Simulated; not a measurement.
# Run report: SiH$_{4}$O, single-point calculation

- system: SiH$_{4}$O
- method: RKS PBE0-D4/def2-SVPD

Figures and captions count atoms from 1; the log counts them from 0 in places.

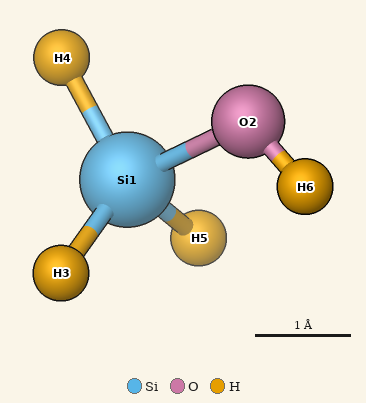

Figure 1. The structure as given in the input (ball-and-stick view, seen at a tilt; atoms are numbered from 1 in the order of the input). Bond lengths as drawn: H–O 0.96 Å, H–Si 1.48 to 1.49 Å and O–Si 1.75 Å.

Input file:
```yaml
crystal:
  periodic: [false, false, false]
  atoms:
    - { symbol: Si, position_ang: [0.040184, -0.094759, -0.025727] }
    - { symbol: O, position_ang: [-0.465497, -0.640556, 1.555192] }
    - { symbol: H, position_ang: [0.977405, 1.022126, 0.287151] }
    - { symbol: H, position_ang: [0.635165, -1.365447, -0.505508] }
    - { symbol: H, position_ang: [-1.238729, 0.340973, -0.656771] }
    - { symbol: H, position_ang: [-0.895964, 0.044701, 2.070098] }
basis:
  gaussian: { orbitals: def2-SVPD }
hamiltonian:
  xc: pbe0
  dispersion: d4
output:
  forces: true
```

Run on 1 thread of Intel Xeon (Granite Rapids), 192 GiB of memory available, shared host.

Launched with:
```bash
dft run input.yaml --threads 1 --pin off --max-ram 2560MiB --backend cpu --events-out ev --progress --plain --runs-dir out
```

Log:
```
Engine: dft, x86_64-unknown-linux-gnu
Functional definition: PBE0
  parameter a = 0.25
  parameter kappa = 0.804
  parameter beta = 0.06672455060314922
  exchange = (1 - a)*pbe_x(kappa = kappa, mu = beta*pi^2/3) + a*exact_x
  correlation = pbe_c(beta = beta)
686 factors; their error is unknown
mean field evaluation 1: about -9976.4244 eV, gradient 4.9e1 eV
mean field evaluation 2: about -9963.9279 eV, gradient 9.3e1 eV
mean field evaluation 4: about -9980.7546 eV, gradient 7.0e-1 eV
mean field evaluation 8: about -9980.8287 eV, gradient 1.1e-1 eV
mean field -9980.82871767 eV, -366.7886901258 hartree, gradient 1.8e-5 eV, S^2 0.000000; 0 other end points of the search recorded, 0 dependent functions left out
the calculation of the forces begins
reference -9980.82874744 eV, -366.7886912198 hartree; 13, 13 occupied and 66, 66 virtual orbitals, 686 factors
Total energy: -9980.88145496 eV, -366.7906281854 hartree
Atom 0 at     0.040184    -0.094759    -0.025727 Å, force    -0.838813    -0.725850     2.493304 eV/Å
Atom 1 at    -0.465497    -0.640556     1.555192 Å, force     0.340706     0.335662    -1.042039 eV/Å
Atom 2 at     0.977405     1.022126     0.287151 Å, force     0.129774     0.063907    -0.564892 eV/Å
Atom 3 at     0.635165    -1.365447    -0.505508 Å, force     0.142161     0.223973    -0.495505 eV/Å
Atom 4 at    -1.238729     0.340973    -0.656771 Å, force     0.272703     0.107831    -0.504178 eV/Å
Atom 5 at    -0.895964     0.044701     2.070098 Å, force    -0.046530    -0.005523     0.113310 eV/Å
Dipole moment:    -0.020921     0.308172    -0.173628 e Å
```

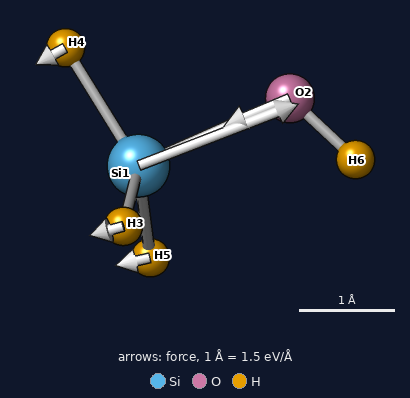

Figure 2. Forces on the atoms as white arrows (ball-and-stick view, seen at a tilt; atoms are numbered from 1 in the order of the input); the smallest are left out. The largest act on Si1 (2.73 eV/Å); O2 (1.15 eV/Å). The geometry is not a stationary point of this energy.

Summary:

- outcome: converged
- total energy: −9980.8815 eV
- mean-field energy: −9980.8287 eV
- largest force (length of the vector): 2.729 eV/Å
- wall time: 0.79 s
- peak memory: 0.14 GiB
